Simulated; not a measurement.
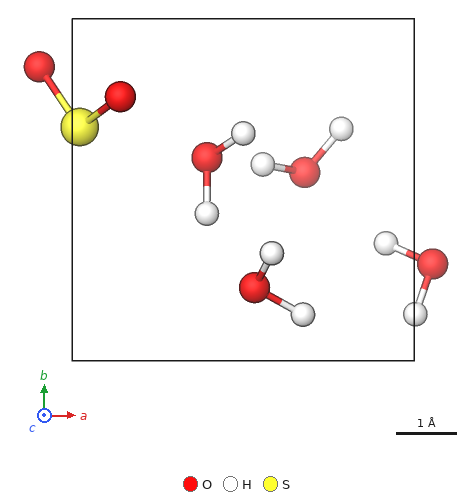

Starting frame of a dynamics run of a periodic cell with 4 H2O + 1 SO2 at 1.165 g/cm³. Style: ball-and-stick. Shown: the simulation cell, along the c axis.

These are results of DFT PBE-D3(BJ), scalar-relativistic, plane waves, PAW, not measurements.

Input
```yaml
accuracy: low
crystal:
  lattice:
    - [5.78896, 0.0, 0.0]
    - [0.0, 5.78896, 0.0]
    - [0.0, 0.0, 5.78896]
  atoms:
    - { symbol: O, position: [0.52866016, 0.21011855, 0.64024249] }
    - { symbol: H, position: [0.57936225, 0.31048918, 0.76677236] }
    - { symbol: H, position: [0.67021811, 0.13126699, 0.58834007] }
    - { symbol: O, position: [1.04936574, 0.27929942, 0.2016334] }
    - { symbol: H, position: [0.99882286, 0.13249032, 0.26824078] }
    - { symbol: H, position: [0.91288184, 0.33963868, 0.12173915] }
    - { symbol: O, position: [0.67543214, 0.54701672, 0.98911693] }
    - { symbol: H, position: [0.55285722, 0.5703699, 1.1071168] }
    - { symbol: H, position: [0.78240806, 0.67423822, 1.01578366] }
    - { symbol: O, position: [0.38964275, 0.59028103, 0.37909286] }
    - { symbol: H, position: [0.49588541, 0.66099603, 0.4908417] }
    - { symbol: H, position: [0.38925126, 0.42652375, 0.43025967] }
    - { symbol: S, position: [0.01746409, 0.67974339, 0.58899747] }
    - { symbol: O, position: [-0.10057127, 0.8558026, 0.44733523] }
    - { symbol: O, position: [0.13634539, 0.7682587, 0.79343242] }
basis:
  ecutwfc: 420.0
kpoints:
  mp_grid: { grid: [1, 1, 1] }
hamiltonian:
  xc: pbe
  dispersion: d3bj
scf:
  occupations: { method: fermi_dirac, width: 0.02 }
  lower_state_search: "off"
md:
  timestep: 0.75
  n_steps: 300
  ensemble: nvt_langevin
  temperature: 300.0
  initial_velocities: maxwell_boltzmann
  seed: 296151
  friction: 0.02
```

Run as
```bash
dft run input.yaml --threads 1 --pin off --max-ram 3072MiB --backend cpu --events-out ev --progress --plain --runs-dir out
```

Q: What does the trajectory do?

A: Over the second half the temperature averages 299 K (spread ±48 K). The potential energy still changes at the end, so equilibrium isn't shown. The potential energy in the second half lies on average 13.7 meV per atom above the first frame. In the second half of the run the atoms are, in the root-mean-square, this far from where they began (common drift taken out): H 0.84 Å, O 0.50 Å, S 0.27 Å. The heavy atoms stay within a fraction of a molecule's size of their starting places, while the hydrogen atoms travel further, as molecules turn; so short a run doesn't tell a liquid from a solid.

Along the run (each row but the first and the last is the mean over the interval that it begins):

```
time (fs)  potential energy (meV/atom)  T (K)
      0.0                          0.0    280
     27.8                         21.3    259
     55.5                         22.5    229
     83.2                         26.6    312
    111.0                         21.9    267
    138.8                         19.3    284
    166.5                          8.0    294
    194.2                          6.9    345
    222.0                          7.3    350
```

The paths of the atoms:

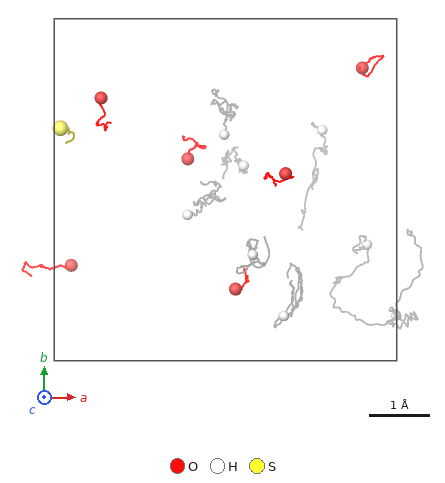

Limits of the set-up: the program's low-accuracy preset was used; the periodic images lie only 5.8 Å apart, so the values are limited by the cell's size.

Cost: 6 min on 1 thread of Intel(R) Xeon(R) Processor @ 2.70GHz (shared host), peak memory 0.34 GiB.
